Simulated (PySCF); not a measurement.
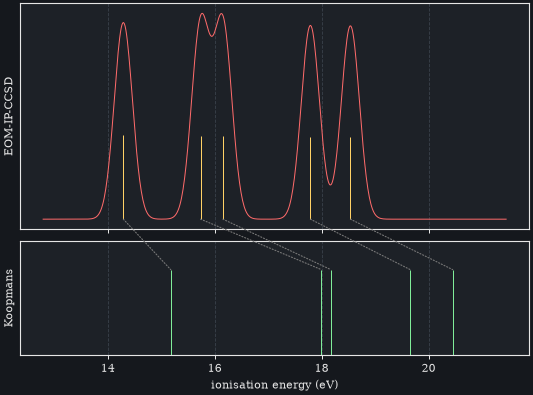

Valence photoelectron lines of BHF₂ (difluoroborane), SMILES FBF: vertical EOM-IP-CCSD/aug-cc-pVDZ (frozen core, PySCF 2.14.0, at a PBE0-D3(BJ)/def2-SVP geometry (no frequency check); 5 lines, one for each of the 5 highest orbitals, so a line of a deeper orbital can be missing among them) above, Hartree-Fock orbital energies with the sign turned below, non-relativistic; dotted lines join each line to its leading orbital. Stick heights are one-hole weights (summed over degenerate lines), not cross-sections; Gaussian width 0.40 eV.

Q: What is the first vertical ionisation energy, and how far is Koopmans' value off?

A: 14.29 eV from the HOMO; Koopmans gives 15.18 eV, 0.89 eV too high.

Q: List the lines.

A:
```csv
hole,EOM-IP-CCSD (eV),Koopmans (eV),one-hole weight
HOMO,14.29,15.18,0.96
HOMO-1,15.74,18.00,0.95
HOMO-2,16.15,18.17,0.95
HOMO-3,17.79,19.66,0.95
HOMO-4,18.54,20.45,0.95
```

Known limits of this run: small basis, so the lines can lie some tenths of an eV too low.

Time and hardware: the PySCF run behind this (4 atoms in its input) took 77 s of wall time on one thread (processor not recorded).
